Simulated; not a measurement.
**Molecular dynamics, with input and output: C₂H₉NSi (part 3 of 3)**

Continued. System: C₂H₉NSi. Method: RHF/6-31G. It belongs to a series of runs on one base structure; here: dynamics from the start.

Geometry of the input (Å):
```
Si -0.0106  0.0194  -0.0096
N  -0.0553  -0.1740  1.7455
H  -0.8530  -0.4913  2.2462
H  0.7218  0.0359  2.3289
C  1.8217  0.0523  -0.5458
H  2.3166  -0.8756  -0.2830
H  1.9035  0.1881  -1.6189
H  2.3543  0.8678  -0.0667
C  -0.8972  1.5991  -0.6210
H  -1.9393  1.6034  -0.3195
H  -0.4286  2.4884  -0.2120
H  -0.8607  1.6630  -1.7041
H  -0.7061  -1.1567  -0.6282
```

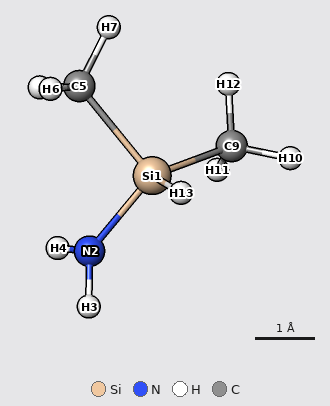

**Figure 1.** The geometry at step 133 of the log (ball-and-stick view, seen at a tilt; atoms are numbered from 1 in the order of the input).

### Trajectory as extended XYZ, continued
```
13
Properties=species:S:1:pos:R:3:forces:R:3 step=17 time_fs=4.2 energy=-11545.15706 temperature=267.3
Si    0.0019    0.0175   -0.0187   -2.0604  -0.3970   1.2993
N    -0.0445   -0.1629    1.7668    0.6502   0.1839  -0.8855
H    -0.7580   -0.5898    2.3192    0.3152   0.2161  -0.1634
H     0.8110    0.0780    2.2211   -0.4279  -0.1410   0.6003
C     1.7859    0.0477   -0.5430    0.9965   0.1805  -0.3572
H     2.3543   -0.8426   -0.2579   -0.4792  -0.0702  -0.7016
H     1.7911    0.2588   -1.6393    0.6384  -0.2903   1.1374
H     2.3143    0.8224    0.0250   -0.2921   0.2640  -0.6234
C    -0.9085    1.5885   -0.6313    1.6588   1.4556   0.0874
H    -1.9527    1.5686   -0.3881   -0.3392   0.0119  -0.1074
H    -0.4574    2.5264   -0.2137   -0.5440  -1.0303   0.1958
H    -0.7311    1.7587   -1.6899   -0.5242  -0.4918  -0.2364
H    -0.8392   -1.1444   -0.5063    0.4078   0.1085  -0.2451
13
Properties=species:S:1:pos:R:3:forces:R:3 step=33 time_fs=8.2 energy=-11545.04358 temperature=213.2
Si    0.0034    0.0145   -0.0230   -3.0043  -0.4007   1.9400
N    -0.0269   -0.1480    1.7798    1.0063   0.1774  -0.6828
H    -0.6512   -0.6579    2.3734    0.1309   0.2899  -0.4917
H     0.8429    0.1040    2.2098   -0.4668  -0.0805   0.4525
C     1.7628    0.0471   -0.5415    0.4571  -0.1102   1.5249
H     2.3269   -0.8317   -0.3282    0.1070  -0.7012  -0.1471
H     1.7766    0.2863   -1.5450    0.5922   0.4373  -2.1311
H     2.2345    0.8256    0.0298    0.2867   0.5374  -0.0300
C    -0.9057    1.5943   -0.6408   -0.5605  -0.6358  -0.9928
H    -2.0064    1.5453   -0.4768    1.0809  -0.0723  -0.2627
H    -0.5421    2.4602   -0.1685    0.3804   1.0575   1.0037
H    -0.6819    1.7832   -1.7020   -0.4618  -0.4157   0.2508
H    -0.9018   -1.1195   -0.4299    0.4519  -0.0831  -0.4337
13
Properties=species:S:1:pos:R:3:forces:R:3 step=50 time_fs=12.5 energy=-11545.07350 temperature=232.0
Si   -0.0120    0.0075   -0.0145   -2.2921   0.1967   1.5771
N     0.0012   -0.1290    1.7838    0.8429   0.0473  -0.3049
H    -0.5458   -0.7001    2.3820   -0.6119  -0.0909  -0.4155
H     0.8252    0.1401    2.2757    0.0739   0.3086  -0.0534
C     1.7478    0.0474   -0.5323    1.4342   0.6446  -2.5628
H     2.3033   -0.8907   -0.4376   -0.1287   0.5829   0.3947
H     1.8434    0.3527   -1.6290   -0.2229  -0.5135   1.5511
H     2.1843    0.8905    0.0130    0.3938  -0.6063   0.0278
C    -0.9016    1.5998   -0.6605    1.2649   0.5078   1.4286
H    -1.9515    1.5031   -0.5996   -1.1085  -0.1855   0.3123
H    -0.6064    2.4788   -0.0218   -0.2534  -0.8904  -1.0422
H    -0.6807    1.7565   -1.6936    0.4212   0.3887  -0.5301
H    -0.8949   -1.1131   -0.4234    0.1866  -0.3900  -0.3828
13
Properties=species:S:1:pos:R:3:forces:R:3 step=67 time_fs=16.8 energy=-11545.21702 temperature=324.4
Si   -0.0415    0.0010    0.0042   -0.3157   0.5189   0.3615
N     0.0414   -0.1092    1.7809    0.0726  -0.4957   0.5328
H    -0.5267   -0.7347    2.3219   -0.0239   0.3503  -0.3623
H     0.8161    0.2196    2.3338   -0.3772   0.0491  -0.5580
C     1.7504    0.0552   -0.5512    0.3249   0.4302  -0.1198
H     2.2733   -0.8802   -0.4746    0.2681  -0.1208   0.5950
H     1.8836    0.3653   -1.5574   -0.2726   0.1896  -1.0786
H     2.2058    0.8697    0.0116    0.3464  -0.5081   0.3242
C    -0.8883    1.6074   -0.6675   -1.6219  -1.5216  -0.4456
H    -1.9983    1.4428   -0.6742    1.0628   0.2651   0.1453
H    -0.6910    2.4194   -0.0018    0.2787   0.6830  -0.1082
H    -0.6246    1.7752   -1.7218    0.2030   0.3004   0.7171
H    -0.8333   -1.1674   -0.4780    0.0549  -0.1402  -0.0033
13
Properties=species:S:1:pos:R:3:forces:R:3 step=83 time_fs=20.8 energy=-11545.27197 temperature=367.3
Si   -0.0714   -0.0030    0.0255    1.4240   0.6736  -0.8491
N     0.0815   -0.0962    1.7816   -1.1396  -0.6904  -0.9468
H    -0.5209   -0.7349    2.2329   -0.0626  -0.0429   0.7784
H     0.7779    0.3213    2.3329    0.3665   0.2516   0.2923
C     1.7593    0.0650   -0.5753    0.0358  -0.1609   0.2476
H     2.2738   -0.8761   -0.4262   -0.1043  -0.1907  -0.1669
H     1.8836    0.3880   -1.5990   -0.0764  -0.0691  -0.1260
H     2.2839    0.7701    0.0588    0.0019   0.2791   0.0139
C    -0.8904    1.5983   -0.6785   -0.4373  -0.6264   0.4654
H    -1.9544    1.4235   -0.7246   -0.3260   0.1873  -0.2022
H    -0.7429    2.4395   -0.0175    0.2138   0.1231   0.0488
H    -0.5310    1.8442   -1.6694    0.0704  -0.0756   0.0150
H    -0.7719   -1.2331   -0.5264    0.0338   0.3414   0.4295
13
Properties=species:S:1:pos:R:3:forces:R:3 step=100 time_fs=25.0 energy=-11545.01550 temperature=223.9
Si   -0.0947   -0.0024    0.0453    2.5800   0.8799  -1.6750
N     0.1133   -0.0912    1.7720   -0.9059  -0.5065   0.7825
H    -0.5068   -0.7203    2.2484    0.5626   0.4818   0.5106
H     0.7574    0.4445    2.3338   -0.5979  -0.5299  -0.4540
C     1.7728    0.0721   -0.5959    0.1972  -0.1639   0.4287
H     2.2579   -0.8967   -0.4038   -0.4389   0.0955  -0.7666
H     1.8760    0.4070   -1.6602    0.0938  -0.4516   1.3072
H     2.3678    0.6973    0.1022   -0.6323   0.3133  -0.8127
C    -0.9008    1.5819   -0.6851    0.0471   0.9702   0.9128
H    -1.9581    1.4299   -0.8235   -0.2765   0.2274  -0.2614
H    -0.7652    2.4764   -0.0335   -0.2269  -0.9948  -0.1088
H    -0.4259    1.9072   -1.6038   -0.1548  -0.5628  -0.2794
H    -0.7072   -1.2601   -0.5128   -0.2477   0.2414   0.4163
13
Properties=species:S:1:pos:R:3:forces:R:3 step=117 time_fs=29.2 energy=-11545.05562 temperature=242.1
Si   -0.1035    0.0037    0.0555    2.6245   0.6430  -1.6309
N     0.1340   -0.0968    1.7677   -1.0053  -0.2932   0.8973
H    -0.4236   -0.6547    2.3636   -0.2413  -0.3213   0.1063
H     0.6866    0.5207    2.2955    0.5997   0.4629   0.0638
C     1.7876    0.0724   -0.6062   -1.6988  -0.8784   1.9115
H     2.1853   -0.9147   -0.4905    0.2055  -0.5993  -0.1687
H     1.8790    0.3868   -1.5904    0.1683   0.5826  -1.7752
H     2.3764    0.6827    0.0441    0.2005   0.6733   0.2882
C    -0.9107    1.5771   -0.6796   -1.1099  -0.5313  -1.4176
H    -1.9871    1.4742   -0.9713    1.1143   0.0691   0.4068
H    -0.8139    2.4042   -0.0333   -0.1040   0.8299   1.0508
H    -0.3523    1.8847   -1.5748   -0.3006  -0.4719   0.1927
H    -0.6892   -1.2578   -0.4397   -0.4530  -0.1652   0.0750
13
Properties=species:S:1:pos:R:3:forces:R:3 step=133 time_fs=33.2 energy=-11544.97242 temperature=195.8
Si   -0.0986    0.0130    0.0556    1.5053  -0.4462  -1.1175
N     0.1447   -0.1034    1.7734   -0.2567   0.8664   2.2897
H    -0.3662   -0.6303    2.4659    0.1314   0.0767  -0.8960
H     0.6781    0.6163    2.2496   -0.1646  -0.6267  -0.4926
C     1.7826    0.0660   -0.5990   -0.7581  -0.1663  -1.6252
H     2.1305   -0.9879   -0.6020    0.1890   1.0185   0.4275
H     1.8913    0.4217   -1.6721   -0.3773  -0.4216   1.4117
H     2.3886    0.7490    0.0084   -0.1282  -0.6798  -0.0316
C    -0.9308    1.5696   -0.6827    0.8780   0.7621   1.2541
H    -1.9064    1.5158   -1.0750   -1.2985  -0.4004   0.0442
H    -0.8873    2.3970    0.0725   -0.0244  -0.7260  -0.9746
H    -0.3137    1.8016   -1.5283    0.3944   0.5408  -0.2226
H    -0.7417   -1.2808   -0.3516   -0.0903   0.2024  -0.0671
13
Properties=species:S:1:pos:R:3:forces:R:3 step=150 time_fs=37.5 energy=-11544.96011 temperature=179.4
Si   -0.0857    0.0190    0.0495    0.4359  -1.3768   0.0236
N     0.1516   -0.0993    1.7985   -0.0464   1.0829  -0.7856
H    -0.3107   -0.6322    2.4760   -0.5276  -0.5639   0.2791
H     0.6678    0.6526    2.1721    0.4867   0.2010   0.7401
C     1.7627    0.0564   -0.6095   -1.1499   0.5804  -0.1568
H     2.1113   -0.9506   -0.6541    0.6156  -0.4628   0.5407
H     1.8467    0.4287   -1.6075   -0.2612   0.2479  -0.7567
H     2.3820    0.7327   -0.0232   -0.0173  -0.5679   0.3403
C    -0.9478    1.5668   -0.6769   -0.1393  -0.7637  -1.4173
H    -1.9506    1.5038   -1.1561    0.8394  -0.3363   0.8133
H    -0.9604    2.3213    0.0733    0.0334   0.8487   0.1937
H    -0.2419    1.7841   -1.4926   -0.5057   0.7017   0.4218
H    -0.8099   -1.2800   -0.2700    0.2363   0.4089  -0.2360
13
Properties=species:S:1:pos:R:3:forces:R:3 step=167 time_fs=41.8 energy=-11545.12139 temperature=278.4
Si   -0.0686    0.0176    0.0447   -0.0324  -0.6684   1.0546
N     0.1587   -0.0836    1.8201   -0.0875   0.8674  -0.1354
H    -0.3048   -0.6875    2.4831    0.3654   0.6181  -0.6176
H     0.7057    0.6761    2.2006   -0.3689  -0.8283   0.4285
C     1.7286    0.0517   -0.6242   -0.1135  -0.6368  -0.4996
H     2.1702   -0.9489   -0.6188   -0.2981   0.2147  -0.1865
H     1.7661    0.4664   -1.6264    0.1351  -0.1736  -0.0319
H     2.3786    0.6333    0.0001    0.0508   0.4929   0.3652
C    -0.9643    1.5545   -0.6836    1.2357   0.2816   0.8074
H    -1.9231    1.4299   -1.1343   -0.4092  -0.3010  -0.1653
H    -1.0213    2.3396    0.0725   -0.1474  -0.1251  -0.1703
H    -0.2298    1.8726   -1.4100   -0.3642   0.4692  -0.4632
H    -0.8402   -1.2202   -0.2333    0.0340  -0.2106  -0.3859
13
Properties=species:S:1:pos:R:3:forces:R:3 step=183 time_fs=45.8 energy=-11545.11069 temperature=280.8
Si   -0.0510    0.0128    0.0466   -0.2403   0.2653   1.4066
N     0.1649   -0.0602    1.8358   -0.0873   0.5591  -1.4761
H    -0.2845   -0.6874    2.4362   -0.5152  -0.5637   0.3986
H     0.7185    0.6084    2.3036    0.2971   0.2631   0.3017
C     1.6968    0.0437   -0.6408    1.6297  -0.0372  -0.2926
H     2.1970   -0.9357   -0.6051   -0.6408   0.1685  -0.5978
H     1.7169    0.4859   -1.6659    0.3496  -0.5625   1.0641
H     2.3763    0.5908    0.0508   -0.8286   0.3047  -0.7252
C    -0.9653    1.5440   -0.6856    0.6748   1.1575   1.0277
H    -1.9286    1.3010   -1.1140    0.1397   0.1119  -0.1729
H    -1.0951    2.3570    0.0612   -0.2683  -0.8892  -0.2212
H    -0.2818    2.0248   -1.3869   -0.4690  -0.3865  -0.4767
H    -0.8588   -1.1853   -0.2491   -0.0414  -0.3911  -0.2362
13
Properties=species:S:1:pos:R:3:forces:R:3 step=200 time_fs=50.0 energy=-11545.10848 temperature=286.7
Si   -0.0333    0.0095    0.0575   -0.6180   0.4737   0.7471
N     0.1678   -0.0322    1.8408   -0.4660  -0.5975   0.6914
H    -0.3073   -0.7219    2.4104    0.1945   0.5291  -0.6367
H     0.7572    0.5369    2.4275   -0.2383  -0.0860  -0.8028
C     1.6814    0.0328   -0.6569    0.3183  -0.7763   0.9662
H     2.1479   -0.9229   -0.6787    0.1779  -0.8423  -0.1463
H     1.7115    0.4516   -1.6063    0.1320   0.7465  -1.6774
H     2.2824    0.6031    0.0124    0.4708   0.7184   0.3279
C    -0.9576    1.5434   -0.6743   -0.8570  -0.4098  -1.1751
H    -1.9164    1.1749   -1.1287    1.0167   0.5557   0.3718
H    -1.2126    2.2820    0.0417   -0.3883   0.3743   1.0427
H    -0.4152    2.1314   -1.4319   -0.0194  -0.8507   0.1342
H    -0.8709   -1.2007   -0.2886    0.2768   0.1648   0.1568
13
Properties=species:S:1:pos:R:3:forces:R:3 step=217 time_fs=54.2 energy=-11544.94028 temperature=181.4
Si   -0.0178    0.0106    0.0733   -0.7424   0.9782   0.1532
N     0.1655   -0.0098    1.8490   -0.5665  -0.5596  -1.0194
H    -0.3249   -0.7185    2.3217   -0.3919  -0.3685   0.5698
H     0.7884    0.4728    2.4383    0.3888   0.5083  -0.0565
C     1.6743    0.0180   -0.6675    1.3520   0.3658  -1.8438
H     2.1090   -0.9913   -0.7684    0.1225   0.8274   0.5122
H     1.7202    0.4758   -1.7006   -0.2680  -0.5914   1.3174
H     2.2336    0.7052   -0.0125    0.3464  -0.7758  -0.4037
C    -0.9585    1.5415   -0.6724   -0.5728   0.3933   1.9216
H    -1.7949    1.1099   -1.1299   -1.6329  -0.6479  -0.5914
H    -1.3704    2.2184    0.1251    0.7241  -0.6456  -0.8912
H    -0.5380    2.1187   -1.4669    1.0391   0.3249   0.0311
H    -0.8426   -1.2028   -0.2985    0.2015   0.1908   0.3007
13
Properties=species:S:1:pos:R:3:forces:R:3 step=233 time_fs=58.2 energy=-11544.96845 temperature=214.5
Si   -0.0053    0.0180    0.0896   -0.3019   1.1550  -0.4245
N     0.1580    0.0039    1.8495   -0.5893  -1.1384   0.2016
H    -0.3754   -0.7342    2.2996    0.6760   0.9558   0.1748
H     0.8528    0.4587    2.4127   -0.4793  -0.2225  -0.3028
C     1.6838    0.0101   -0.6968    0.3304   0.7280   0.3713
H     2.1016   -0.9689   -0.7761    0.6454  -0.3180   0.3657
H     1.6919    0.4459   -1.6651   -0.2416   0.2050  -0.9043
H     2.2472    0.7180   -0.0808    0.5058  -0.6897  -0.0855
C    -0.9677    1.5383   -0.6563   -1.4373  -2.0979  -1.4956
H    -1.8233    0.9991   -1.1727    0.8060   0.8424   0.4776
H    -1.4421    2.0961    0.1150    0.0370   0.9055   0.3772
H    -0.5133    2.1293   -1.4678    0.1505  -0.1564   1.0498
H    -0.7949   -1.1899   -0.2739   -0.1017  -0.1687   0.1947
13
Properties=species:S:1:pos:R:3:forces:R:3 step=250 time_fs=62.5 energy=-11545.22566 temperature=345.5
Si    0.0045    0.0325    0.1045   -0.1898   0.5168  -0.5383
N     0.1432    0.0116    1.8485    0.3117   0.0746  -0.5271
H    -0.3698   -0.6591    2.3375   -0.5088  -0.5242   0.8152
H     0.8686    0.4345    2.3635    0.2082   0.2982   0.2915
C     1.6976    0.0068   -0.7273    0.2790  -0.0647  -0.0623
H     2.1681   -0.9696   -0.7401   -0.1869  -0.0429  -0.2534
H     1.6236    0.4320   -1.7235    0.1406  -0.3063  -0.0300
H     2.3561    0.6349   -0.1598    0.3975   0.4641   0.2034
C    -0.9924    1.5101   -0.6505   -0.3150  -0.7856   1.0838
H    -1.7720    0.9851   -1.1655   -0.5047   0.1790  -0.7119
H    -1.4970    2.0767    0.1371    0.4412   0.1333  -0.3239
H    -0.4408    2.1336   -1.3326    0.0568   0.1944   0.0508
H    -0.7599   -1.2036   -0.2219   -0.1297  -0.1365   0.0023
```

### Summary

| quantity | value |
| --- | --- |
| outcome | finished |
| mean temperature over the second half | 241 K |
| trajectory | 250 steps, 62.5 fs |
| ensemble | nvt_langevin |
| temperature in the input | 500.0 K |
| time step | 0.25 fs |
| potential energy (last step) | −11545.2257 eV |
| mean-field energy (last step) | −11545.2257 eV |
| largest force (length of the vector) (last step) | 1.375 eV/Å |
| wall time | 3.9 min |
| peak memory | 0.13 GiB |

### Remarks

So short a trajectory is not equilibrated. The logged temperature at the start can lie below the typed one, since it is counted over all degrees of freedom. The mean temperature stays far from the 500 K of the thermostat over the second half: the run isn't equilibrated.

Hardware used: one thread of Intel Xeon 6975P-C (Granite Rapids). The host was shared, and the program was a development build.
